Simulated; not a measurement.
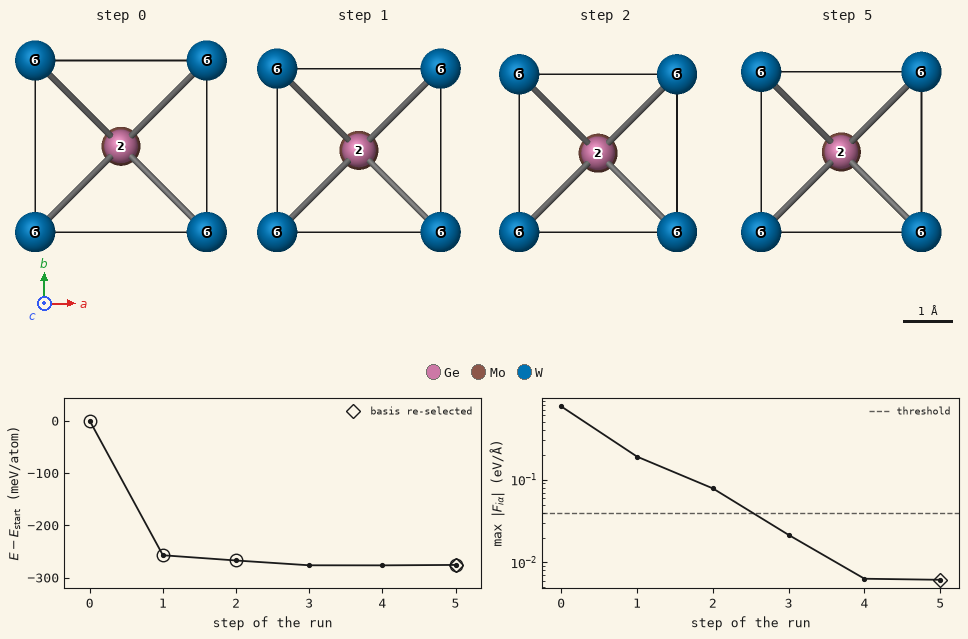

Frames of a relaxation of a crystal of Ge$_{4}$MoW (a generated structure, set up in P4/mmm) (coarse preliminary run), marked on the history of the run. A ball-and-stick model of the cell of the calculation, seen along the c axis.

Level of theory: DFT PBE, scalar-relativistic, plane waves, PAW. Set-up: plane-wave cutoff 420 eV; k-point mesh 6 × 6 × 2; occupations gaussian; smearing width 0.1 eV; no spin polarisation; cell and atoms relaxed; force threshold 0.04 eV/Å; at most 70 steps.

What happens along the run?

Answer. The largest moves relative to the cell, 0.045 Å, are those of Ge atoms. Mo and W stay in place. Cell: a = b 3.572 → 3.336 Å (−6.6 %), c 8.814 → 8.315 Å (−5.7 %). Volume −17.7 %. Some distances before and after: Ge–Ge 2.939 → 2.682 Å, Ge–Ge 2.939 → 2.710 Å, Ge–Mo 2.922 → 2.713 Å, Ge–W 2.922 → 2.721 Å. The space group stays P4/mmm (No. 123). The energy falls by 276 meV per atom in 4 accepted moves (5 points after the start). Largest force component: 0.77 eV/Å at the start, 0.0062 eV/Å at the end. Pressure: −20.87 GPa at the start and −0.05 GPa at the end. At 1 point the geometry stayed and the basis and grid were re-selected for the new cell (energy shift of 0.8 meV per atom at most each time). Energy changes below include the shifts from bases selected anew. From step 0 to 1: Ge atoms move most (0.05 Å), volume −13.7 %, energy −257 meV per atom. From step 1 to 2: Ge atoms move most (0.03 Å), volume −7.3 %, energy −10.0 meV per atom. From step 2 to 5: volume +2.8 %, energy −8.5 meV per atom.

```tsv
step	E − E(0), meV/atom	largest force component, eV/Å	pressure, GPa	volume, Å³/atom	note
0	0.00	0.7696	-20.87	18.743	
1	-257.01	0.1902	-6.98	16.179	
2	-267.03	0.0785	4.95	15.000	
3	-276.21	0.0215	-0.33	15.453	
4	-276.33	0.0063	-0.05	15.425	
5	-275.50	0.0062	-0.05	15.425	same geometry, new basis
```

Timing: the PBE cell relaxation behind this (6 atoms in its input) took 77 s (wall time) on one thread of Intel Xeon at 2.7 GHz, with a peak memory of 0.47 GiB. The command was `dft run input.yaml --threads 1 --pin off --max-ram 2560MiB --backend cpu --events-out ev --progress --plain --runs-dir out`. The host was shared, so the time is rough. The program was a development build.
